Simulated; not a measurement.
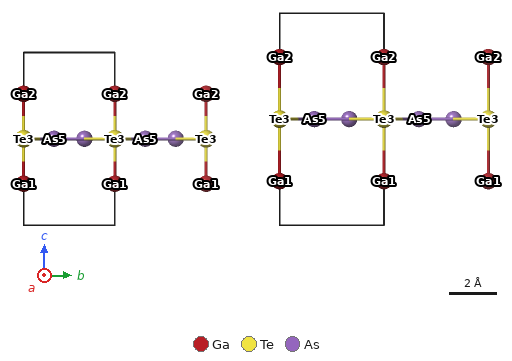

Two geometries of a crystal of Ga2TeAs2 (a generated structure, set up in P6/mmm) (coarse preliminary run), drawn at one scale. One is the start of a relaxation, the other its converged end. The picture is a ball-and-stick view of the cell of the calculation, repeated 1 × 2 × 1 with one cell outlined, seen along the a axis.

Computed with an electronic-structure code, DFT PBE, scalar-relativistic, plane waves, PAW. (plane-wave cutoff 420 eV; k-point mesh 6 × 6 × 4; occupations gaussian; smearing width 0.1 eV; no spin polarisation; cell and atoms relaxed; force threshold 0.04 eV/Å; at most 70 steps)

> Which of the two is the end point?

The right one is the relaxed one. After 10 accepted moves (12 points after the start) the energy has fallen by 2294 meV per atom. Largest force component: 19 eV/Å at the start, 0.008 eV/Å at the end. Pressure: 47.09 GPa at the start and −0.03 GPa at the end. At 2 points the geometry stayed and the basis and grid were re-selected for the new cell (energy shift of 20.5 meV per atom at most each time). The largest moves relative to the cell, 0.30 Å, are those of Ga atoms. As and Te stay in place. Cell: a = b 4.553 → 5.207 Å (+14.4 %), c 7.458 → 9.153 Å (+22.7 %). Volume +60.5 %. Some distances before and after: Ga–Te 1.942 → 2.680 Å, As–Te 2.629 → 3.006 Å, As–As 2.629 → 3.006 Å. The space group stays P6/mmm (No. 191).

Limits of the set-up: layers or molecules are held without a dispersion correction, so their spacing is unreliable.

The PBE cell relaxation behind this (5 atoms in its input) needed 2.5 min (wall time) on one thread of Intel Xeon Platinum 8375C (Ice Lake), with a peak memory of 0.62 GiB. Command: `dft run input.yaml --threads 1 --pin off --max-ram 2560MiB --backend cpu --events-out ev --progress --plain --runs-dir out`. The host was shared, so the time is rough. The program was a development build.
